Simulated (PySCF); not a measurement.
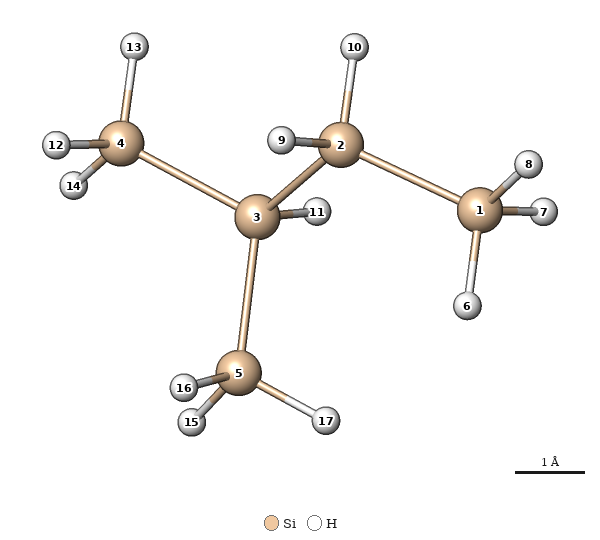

The structure (ball-and-stick view, seen at a tilt; atoms are numbered from 1 in the order of the input).

**NMR shielding calculation, with input and output: Si5H12**

Si5H12, computed with GIAO PBE0/pcSseg-1 NMR shielding, non-relativistic, IEF-PCM water (PySCF 2.14.0).

The geometry comes from this level: GFN2-xTB. Figures and captions count atoms from 1; the log counts them from 0 in places.

The input:
```
{"job": {"xc": "PBE0", "basis": "pcSseg-1", "solvent": "water", "scf": {"level_shift": 0.2}, "kind": "nmr", "pop": false}, "charge": 0, "multiplicity": 1}
Si     3.141878    -0.154835    -0.396944
Si     1.260529    -0.659478     0.849642
Si    -0.721952     0.440805     0.271458
Si    -2.541939    -0.070803     1.629426
Si    -1.184818     0.238830    -1.998363
H      2.911961    -0.428279    -1.818593
H      3.485833     1.265906    -0.294186
H      4.349989    -0.896490    -0.026061
H      1.001956    -2.108853     0.772797
H      1.542945    -0.455935     2.280963
H     -0.442031     1.882188     0.494339
H     -2.915819    -1.480294     1.485026
H     -2.271673     0.144894     3.052530
H     -3.744249     0.708206     1.319246
H     -2.372288     0.981541    -2.425064
H     -1.423306    -1.160877    -2.360075
H     -0.084014     0.702767    -2.846052
```

The first line tells a small driver script what to run in PySCF; the rest is the geometry in Å.

Command:
```bash
OMP_NUM_THREADS=1 python <driver script> task.json out
```

What the program printed:
```
final grid: 124096 points
cycle   1  E = -1453.9687658883  dE = -2.813e-01  |g| = 2.323e-01  |ddm| = 3.545e+00
cycle   2  E = -1453.9866814149  dE = -1.792e-02  |g| = 8.928e-02  |ddm| = 3.888e-01
cycle   3  E = -1453.9886172240  dE = -1.936e-03  |g| = 1.692e-02  |ddm| = 1.705e-01
cycle   4  E = -1453.9887526950  dE = -1.355e-04  |g| = 6.191e-03  |ddm| = 4.881e-02
cycle   5  E = -1453.9887754328  dE = -2.274e-05  |g| = 1.791e-03  |ddm| = 1.852e-02
cycle   6  E = -1453.9887783530  dE = -2.920e-06  |g| = 5.635e-04  |ddm| = 7.747e-03
cycle   7  E = -1453.9887787246  dE = -3.716e-07  |g| = 2.031e-04  |ddm| = 2.755e-03
cycle   8  E = -1453.9887787733  dE = -4.874e-08  |g| = 7.914e-05  |ddm| = 1.012e-03
cycle   9  E = -1453.9887787798  dE = -6.516e-09  |g| = 2.588e-05  |ddm| = 3.571e-04
cycle  10  E = -1453.9887787807  dE = -8.627e-10  |g| = 9.311e-06  |ddm| = 1.332e-04
level shift removed, Fock matrix diagonalised once more
converged SCF energy = -1453.9887787807

GIAO shielding tensors (ppm)
atom      isotropic    diamagn.    paramagn.     s11        s22        s33       span
  0 Si     463.672     880.099    -416.426    447.589    464.247    479.182     31.593
  1 Si     471.615     881.468    -409.854    456.971    469.036    488.836     31.865
  2 Si     490.606     882.550    -391.944    481.809    492.852    497.156     15.347
  3 Si     457.704     879.815    -422.111    437.552    454.989    480.570     43.018
  4 Si     461.303     880.695    -419.392    446.837    456.794    480.278     33.441
  5 H       28.226      29.623      -1.397     24.160     27.333     33.186      9.025
  6 H       28.261      29.333      -1.071     24.686     26.403     33.695      9.009
  7 H       28.096      28.495      -0.399     24.432     25.352     34.504     10.072
  8 H       28.300      30.371      -2.071     24.407     26.670     33.822      9.415
  9 H       28.151      30.052      -1.901     23.678     26.518     34.259     10.581
 10 H       28.379      31.007      -2.628     24.802     26.003     34.332      9.529
 11 H       28.213      29.139      -0.926     24.763     26.193     33.683      8.920
 12 H       28.076      28.996      -0.921     24.180     26.055     33.993      9.813
 13 H       28.043      28.819      -0.776     24.178     25.813     34.137      9.959
 14 H       28.164      29.505      -1.341     24.304     25.830     34.358     10.054
 15 H       28.297      29.909      -1.612     25.119     26.080     33.692      8.572
 16 H       28.116      30.046      -1.931     23.881     26.907     33.558      9.678
```

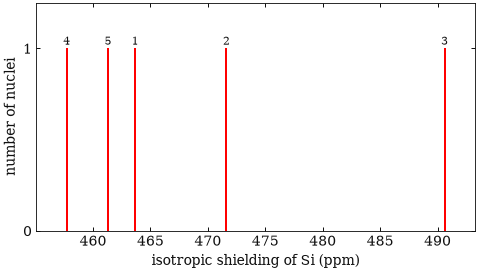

Isotropic shieldings of the silicon nuclei in this fixed geometry, labelled by atom number; shielding grows to the right, so chemical shift grows to the left. The least shielded is Si4 (457.7 ppm), the most shielded Si3 (490.6 ppm).

Results in brief:

| quantity | value |
| --- | --- |
| outcome | converged |
| total energy | −1453.988779 hartree |
| HOMO | −7.99 eV |
| LUMO | −0.67 eV |
| dipole moment | 0.22 D |
| isotropic shielding, Si | 457.7 to 490.6 ppm |
| isotropic shielding, H | 28.0 to 28.4 ppm |
| hardware | 1 CPU thread, shared host |
| wall time | 22 s |
| peak memory | 1.3 GiB |

Hardware: one thread of Arm Neoverse V1. The machine was shared with other jobs.
